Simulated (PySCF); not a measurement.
## Geometry relaxation, with input and output: ZnS

ZnS, SMILES [S]=[Zn], computed with PBE0-D3(BJ)/def2-TZVP geometry optimisation, gas phase (PySCF 2.14.0).

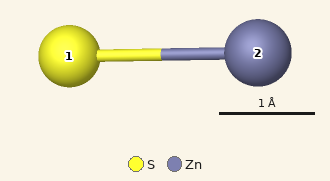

The input geometry (ball-and-stick view, seen at a tilt; atoms are numbered from 1 in the order of the input). Sticks mark near contacts. Bond lengths as drawn: S–Zn 2.08 Å.

The input
```
{"job": {"xc": "PBE0", "basis": "def2-TZVP", "d3": "d3bj", "grid": 2, "shake": 0.01, "kind": "geom"}, "charge": 0, "multiplicity": 1}
S      1.049810    -0.028990     0.001990
Zn    -1.032320     0.000170    -0.014110
```

The first line tells a small driver script what to run in PySCF; the rest is the geometry in Å.

Run on 1 CPU thread, shared host.

Launched with:
```bash
OMP_NUM_THREADS=1 python <driver script> task.json out
```

The program's output
```
step   0  E = -2177.17200521  max force = 0.008040
step   1  E = -2177.17014742  max force = 0.027804
step   2  E = -2177.17200195  max force = 0.008060
step   3  E = -2177.17220224  max force = 0.001244
step   4  E = -2177.17220779  max force = 0.000059
optimisation converged
```

Trajectory as extended XYZ (Å, eV, eV/Å), 5 frames, from step=0 to step=4
```
2
Properties=species:S:1:pos:R:3:forces:R:3 step=0 energy=-59243.86787
S     1.0498   -0.0290    0.0020   -0.4135   0.0057  -0.0031
Zn   -1.0323    0.0002   -0.0141    0.4135  -0.0057   0.0031
2
Properties=species:S:1:pos:R:3:forces:R:3 step=1 energy=-59243.81731
S    -0.9051   -0.3799    0.0980   -1.4297  -0.5732   0.1631
Zn    0.9225    0.3512   -0.1101    1.4297   0.5732  -0.1631
2
Properties=species:S:1:pos:R:3:forces:R:3 step=2 energy=-59243.86778
S    -0.9286   -0.3901    0.1009   -0.4145  -0.1676   0.0477
Zn    0.9460    0.3614   -0.1130    0.4145   0.1676  -0.0477
2
Properties=species:S:1:pos:R:3:forces:R:3 step=3 energy=-59243.87323
S    -0.9382   -0.3942    0.1021   -0.0640  -0.0273   0.0078
Zn    0.9556    0.3654   -0.1142    0.0640   0.0273  -0.0078
2
Properties=species:S:1:pos:R:3:forces:R:3 step=4 energy=-59243.87338
S    -0.9400   -0.3949    0.1023   -0.0030  -0.0029   0.0009
Zn    0.9574    0.3662   -0.1144    0.0030   0.0029  -0.0009
```

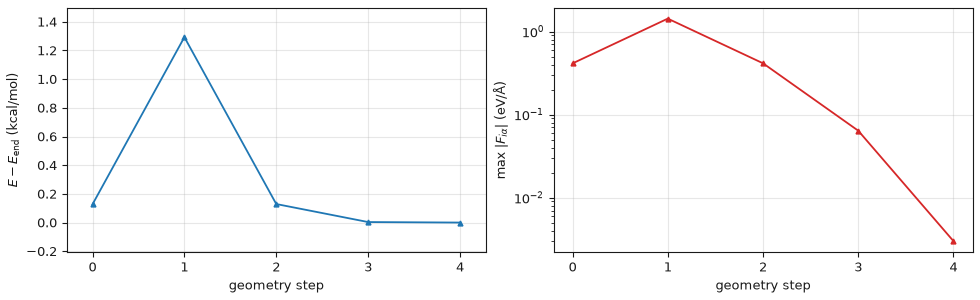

Progress of the relaxation, step by step (steps are counted from 0). The largest moves after the best rigid fit, 0.013 Å, are those of S1 and Zn2. By element the largest moves are S 0.013 Å, Zn 0.013 Å. Distances before and after: S1–Zn2 2.082 → 2.056 Å. The energy falls by 0.13 kcal/mol in 4 geometry steps. Largest force component: 0.41 eV/Å at the start, 0.003 eV/Å at the end. (Atoms are counted from 1 in the order of the input.)

Summary

| quantity | value |
| --- | --- |
| outcome | converged |
| total energy | −2177.172208 hartree |
| dipole moment | 5.51 D |
| point group | Cinfv |
| wall time | 4.8 s |
| peak memory | 0.34 GiB |

Hardware used: one thread of AMD EPYC 9R45. The machine was shared with other jobs.
